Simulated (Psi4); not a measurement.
Single-point calculation, with input and output: GaH2O2

- system: GaH2O2, multiplicity 2
- method: TPSSh/cc-pVTZ, UKS (Psi4 1.11)

The geometry comes from this level: PBE0-D4/def2-TZVP.

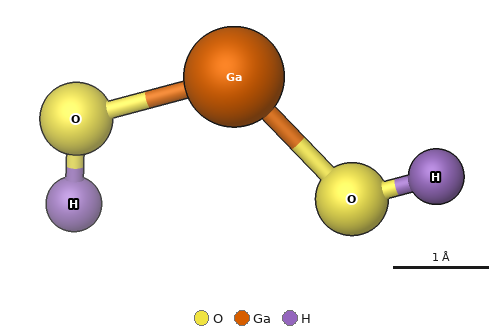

The structure as given in the input (ball-and-stick view, seen at a tilt). Sticks mark near contacts. Bond lengths as drawn: Ga–O 1.79 to 1.80 Å and H–O 0.96 Å.

## The input (input.dat)
```
memory 1600 mb

molecule {
  0 2
  O     -0.370600     0.021600    -1.274400
  Ga    -0.311700    -0.753800     0.353600
  O      0.618200     0.154900     1.591100
  H     -0.867400    -0.464600    -1.936500
  H      0.981500     0.968200     1.224700
  units angstrom
  symmetry c1
}

set {
  basis cc-pVTZ
  reference uks
  scf_type df
}

e = energy("tpssh")
```

Run as:
```bash
psi4 -n 1 input.dat output.dat
```

## What the program printed
```
Psi4 1.11 release

   => Loading Basis Set <=

    Name: CC-PVTZ
    Role: ORBITAL
    Keyword: BASIS

         ---------------------------------------------------------
                                   SCF
                              UKS Reference
                        1 Threads,   1525 MiB Core
         ---------------------------------------------------------

  ==> Geometry <==

    Molecular point group: c1
    Full point group: C1

    Geometry (in Angstrom), charge = 0, multiplicity = 2:

       Center              X                  Y                   Z               Mass
    ------------   -----------------  -----------------  -----------------  -----------------
         O           -0.201469624960     0.494008013552    -1.553424663689    15.994914619570
         GA          -0.142569624960    -0.281391986448     0.074575336311    68.925573500000
         O            0.787330375040     0.627308013552     1.312075336311    15.994914619570
         H           -0.698269624960     0.007808013552    -2.215524663689     1.007825032230
         H            1.150630375040     1.440608013552     0.945675336311     1.007825032230

  Running in c1 symmetry.

  Rotational constants: A =      0.73279  B =      0.20838  C =      0.16224 [cm^-1]
  Rotational constants: A =  21968.43876  B =   6247.07589  C =   4863.93773 [MHz]
  Nuclear repulsion =  182.431292115847441

  Charge       = 0
  Multiplicity = 2
  Electrons    = 49
  Nalpha       = 25
  Nbeta        = 24

  ==> Algorithm <==

  SCF Algorithm Type is DF.
  DIIS enabled.
  MOM disabled.
  Fractional occupation disabled.
  Guess Type is SAD.
  Energy threshold   = 1.00e-06
  Density threshold  = 1.00e-06
  Integral threshold = 1.00e-12

  ==> Primary Basis <==

  Basis Set: CC-PVTZ
    Blend: CC-PVTZ
    Number of shells: 47
    Number of basis functions: 131
    Number of Cartesian functions: 149
    Spherical Harmonics?: true
    Max angular momentum: 3

  ==> DFT Potential <==

   => LibXC <=

    Version 7.1.2

   => Composite Functional: TPSSH <=

    TPSSh Hyb-GGA Exchange-Correlation Functional

    Deriv               =              1
    GGA                 =           TRUE
    Meta                =           TRUE

    Exchange Hybrid     =           TRUE
    MP2 Hybrid          =          FALSE

   => Exchange Functionals <=

    0.9000   Tao, Perdew, Staroverov & Scuseria

   => Exact (HF) Exchange <=

    0.1000               HF

   => Correlation Functionals <=

    1.0000   Tao, Perdew, Staroverov & Scuseria

   => LibXC Density Thresholds  <==

    XC_HYB_MGGA_XC_TPSSH:  1.00E-15

   => Molecular Quadrature <=

    Radial Scheme          =       TREUTLER
    Pruning Scheme         =           NONE
    Nuclear Scheme         =       TREUTLER

    Blocking Scheme        =         OCTREE
    BS radius alpha        =              1
    Pruning alpha          =              1
    Radial Points          =             75
    Spherical Points       =            302
    Total Points           =         109378
    Total Blocks           =            876
    Max Points             =            256
    Max Functions          =            131
    Weights Tolerance      =       1.00E-15

   => Loading Basis Set <=

    Name: (CC-PVTZ AUX)
    Role: JKFIT
    Keyword: DF_BASIS_SCF

  ==> Integral Setup <==

  DFHelper Memory: AOs need 0.058 GiB; user supplied 0.303 GiB.
  SCF_SUBTYPE=INCORE selected. In-core MEM_DF algorithm will be used.
  Using in-core AOs.

  ==> MemDFJK: Density-Fitted J/K Matrices <==

    J tasked:                   Yes
    K tasked:                   Yes
    wK tasked:                   No
    Memory [MiB]:               309
    Algorithm:                 Core
    Schwarz Cutoff:           1E-12
    Mask sparsity (%):       2.6339
    Fitting Condition:        1E-10

   => Auxiliary Basis Set <=

  Basis Set: (CC-PVTZ AUX)
    Blend: CC-PVTZ-JKFIT
    Number of shells: 121
    Number of basis functions: 425
    Number of Cartesian functions: 531
    Spherical Harmonics?: true
    Max angular momentum: 4

  Cached 100.0% of DFT collocation blocks in 0.815 [GiB].

  Minimum eigenvalue in the overlap matrix is 1.9271330511E-03.
  Reciprocal condition number of the overlap matrix is 3.8558617119E-04.
    Using symmetric orthogonalization.

  ==> Pre-Iterations <==

  SCF Guess: Superposition of Atomic Densities via on-the-fly atomic UHF (no occupation information).

   -------------------------
    Irrep   Nso     Nmo
   -------------------------
     A        131     131
   -------------------------
    Total     131     131
   -------------------------

  ==> Iterations <==

                           Total Energy        Delta E     RMS |[F,P]|

   @DF-UKS iter SAD: -2072.91777278705649   -2.07292e+03   0.00000e+00
   @DF-UKS iter   1: -2075.35831505818169   -2.44054e+00   1.53597e-02 ADIIS/DIIS
   @DF-UKS iter   2: -2051.79647646725607    2.35618e+01   7.55632e-02 ADIIS/DIIS
   @DF-UKS iter   3: -2075.98098847203755   -2.41845e+01   1.25551e-02 ADIIS/DIIS
   @DF-UKS iter   4: -2076.53263244457230   -5.51644e-01   3.27507e-03 ADIIS/DIIS
   @DF-UKS iter   5: -2076.59370330684533   -6.10709e-02   1.14117e-03 ADIIS/DIIS
   @DF-UKS iter   6: -2076.60107693856526   -7.37363e-03   2.08401e-04 ADIIS/DIIS
   @DF-UKS iter   7: -2076.60128287259886   -2.05934e-04   1.25671e-04 ADIIS/DIIS
   @DF-UKS iter   8: -2076.60139203879226   -1.09166e-04   1.99924e-05 DIIS
   @DF-UKS iter   9: -2076.60139498553417   -2.94674e-06   4.45138e-06 DIIS
   @DF-UKS iter  10: -2076.60139525240174   -2.66868e-07   9.88452e-07 DIIS
  Energy and wave function converged.

  ==> Post-Iterations <==

   Electrons on quadrature grid:
      Nalpha   =   24.9999934002 ; deviation = -6.600e-06
      Nbeta    =   23.9999928864 ; deviation = -7.114e-06
      Ntotal   =   48.9999862866 ; deviation = -1.371e-05

   @Spin Contamination Metric:   2.996547350E-03
   @S^2 Expected:                7.500000000E-01
   @S^2 Observed:                7.529965474E-01
   @S   Expected:                5.000000000E-01
   @S   Observed:                5.000000000E-01

    Orbital Energies [Eh]
    ---------------------

    Alpha Occupied:

       1A   -372.307155     2A    -45.742521     3A    -40.467537
       4A    -40.465400     5A    -40.463589     6A    -19.054004
       7A    -19.043258     8A     -5.446009     9A     -3.728611
      10A     -3.722899    11A     -3.718313    12A     -0.966121
      13A     -0.955624    14A     -0.793507    15A     -0.793306
      16A     -0.790637    17A     -0.785600    18A     -0.781892
      19A     -0.483896    20A     -0.450929    21A     -0.362839
      22A     -0.319602    23A     -0.309107    24A     -0.284692
      25A     -0.218559

    Alpha Virtual:

      26A     -0.042774    27A      0.015834    28A      0.021141
      29A      0.081002    30A      0.106092    31A      0.117793
      32A      0.176270    33A      0.214300    34A      0.218785
      35A      0.228607    36A      0.247046    37A      0.248098
      38A      0.329276    39A      0.370103    40A      0.424167
      41A      0.450378    42A      0.607406    43A      0.636094
      44A      0.636856    45A      0.644678    46A      0.665892
      47A      0.689535    48A      0.720384    49A      0.778851
      50A      0.780932    51A      0.826585    52A      0.872251
      53A      0.899914    54A      0.935029    55A      0.941678
      56A      0.950150    57A      0.953076    58A      0.963251
      59A      0.999432    60A      1.005553    61A      1.034856
      62A      1.147586    63A      1.227713    64A      1.267858
      65A      1.304725    66A      1.351662    67A      1.405448
      68A      1.586302    69A      1.725997    70A      1.816152
      71A      1.840730    72A      1.930562    73A      1.949193
      74A      1.954884    75A      2.004834    76A      2.052939
      77A      2.062248    78A      2.172017    79A      2.207176
      80A      2.306186    81A      2.392027    82A      2.634273
      83A      2.711245    84A      3.255578    85A      3.276368
      86A      3.284587    87A      3.308736    88A      3.463255
      89A      3.497471    90A      3.720033    91A      3.747652
      92A      3.752767    93A      3.755756    94A      3.766005
      95A      3.809493    96A      3.943670    97A      3.998568
      98A      4.149639    99A      4.166339   100A      4.246415
     101A      4.332254   102A      4.493120   103A      4.525946
     104A      4.885625   105A      4.964722   106A      5.210763
     107A      5.219394   108A      5.232637   109A      5.238928
     110A      5.465583   111A      5.486729   112A      5.487491
     113A      5.495135   114A      6.383901   115A      6.428454
     116A      6.474494   117A      6.490231   118A      6.494569
     119A      6.526155   120A      6.531837   121A      6.576738
     122A      6.714306   123A      6.722243   124A      6.735064
     125A      6.750834   126A      6.976887   127A      7.029766
     128A      7.197736   129A      7.241288   130A     10.969974
     131A     11.189287

    Beta Occupied:

       1A   -372.306162     2A    -45.742220     3A    -40.467518
       4A    -40.464774     5A    -40.462846     6A    -19.049221
       7A    -19.040575     8A     -5.444438     9A     -3.726900
      10A     -3.720535    11A     -3.717899    12A     -0.956257
      13A     -0.949295    14A     -0.789334    15A     -0.788962
      16A     -0.788443    17A     -0.782133    18A     -0.778189
      19A     -0.475053    20A     -0.443694    21A     -0.343020
      22A     -0.306424    23A     -0.305759    24A     -0.283230

    Beta Virtual:

      25A     -0.136516    26A     -0.015481    27A      0.025215
      28A      0.034589    29A      0.095973    30A      0.115635
      31A      0.129469    32A      0.193939    33A      0.225051
      34A      0.235482    35A      0.245229    36A      0.256359
      37A      0.258887    38A      0.344841    39A      0.381481
      40A      0.429125    41A      0.456732    42A      0.613516
      43A      0.640864    44A      0.643881    45A      0.654923
      46A      0.668504    47A      0.695380    48A      0.730929
      49A      0.779841    50A      0.787780    51A      0.832714
      52A      0.880772    53A      0.910730    54A      0.958994
      55A      0.963782    56A      0.978346    57A      0.982300
      58A      0.986902    59A      1.010103    60A      1.023889
      61A      1.057261    62A      1.164760    63A      1.236372
      64A      1.273814    65A      1.310758    66A      1.359901
      67A      1.415576    68A      1.601578    69A      1.732715
      70A      1.819365    71A      1.846186    72A      1.938713
      73A      1.955978    74A      1.958305    75A      2.015306
      76A      2.057332    77A      2.069315    78A      2.179558
      79A      2.215318    80A      2.314618    81A      2.402791
      82A      2.638904    83A      2.716187    84A      3.257670
      85A      3.278647    86A      3.287022    87A      3.311363
      88A      3.466738    89A      3.501008    90A      3.727094
      91A      3.751575    92A      3.754725    93A      3.757849
      94A      3.771756    95A      3.813092    96A      3.948030
      97A      4.005046    98A      4.152675    99A      4.169184
     100A      4.256308   101A      4.338071   102A      4.497908
     103A      4.531152   104A      4.892375   105A      4.971349
     106A      5.220019   107A      5.229847   108A      5.239089
     109A      5.244260   110A      5.472348   111A      5.493832
     112A      5.493935   113A      5.501194   114A      6.391207
     115A      6.432780   116A      6.486137   117A      6.500302
     118A      6.506709   119A      6.536201   120A      6.542878
     121A      6.587236   122A      6.719574   123A      6.727213
     124A      6.744469   125A      6.757612   126A      6.983887
     127A      7.037928   128A      7.208600   129A      7.248314
     130A     10.976508   131A     11.196028

    Final Occupation by Irrep:
              A
    DOCC [    24 ]
    SOCC [     1 ]
    NA   [    25 ]
    NB   [    24 ]

  @DF-UKS Final Energy: -2076.60139525240174

   => Energetics <=

    Nuclear Repulsion Energy =            182.4312921158474410
    One-Electron Energy =               -3256.5009935145089912
    Two-Electron Energy =                1081.4088928587789269
    DFT Exchange-Correlation Energy =     -83.9405867125190639
    Empirical Dispersion Energy =           0.0000000000000000
    VV10 Nonlocal Energy =                  0.0000000000000000
    Total Energy =                      -2076.6013952524017441

  UHF NO Occupations:
  HONO-2 :   23  A 1.9995383
  HONO-1 :   24  A 1.9992654
  HONO-0 :   25  A 1.0000000
  LUNO+0 :   26  A 0.0007346
  LUNO+1 :   27  A 0.0004617
  LUNO+2 :   28  A 0.0001109
  LUNO+3 :   29  A 0.0000866

Computation Completed

Properties will be evaluated at   0.000000,   0.000000,   0.000000 [a0]

Properties computed using the SCF density matrix

 Multipole Moments:

 ------------------------------------------------------------------------------------
     Multipole            Electronic (a.u.)      Nuclear  (a.u.)        Total (a.u.)
 ------------------------------------------------------------------------------------

 L = 1.  Multiply by 2.5417464519 to convert [e a0] to [Debye]
 Dipole X            :         -1.6916337            1.3598250           -0.3318088
 Dipole Y            :         -3.5023355            3.2045837           -0.2977518
 Dipole Z            :          1.1890872           -1.6796047           -0.4905175
 Magnitude           :                                                    0.6628428

 ------------------------------------------------------------------------------------

	total time  =         19 seconds =       0.32 minutes

    Psi4 run time: 0:00:18.73
```

## Summary

- outcome: converged
- total energy: −2076.601395 hartree
- basis functions: 131
- ⟨S²⟩: 0.753
- dipole moment: 1.68 D
- hardware: 1 thread of Intel Xeon (Sapphire Rapids), 16 GiB of memory available, shared host
- wall time: 20 s
- peak memory: 1.5 GiB
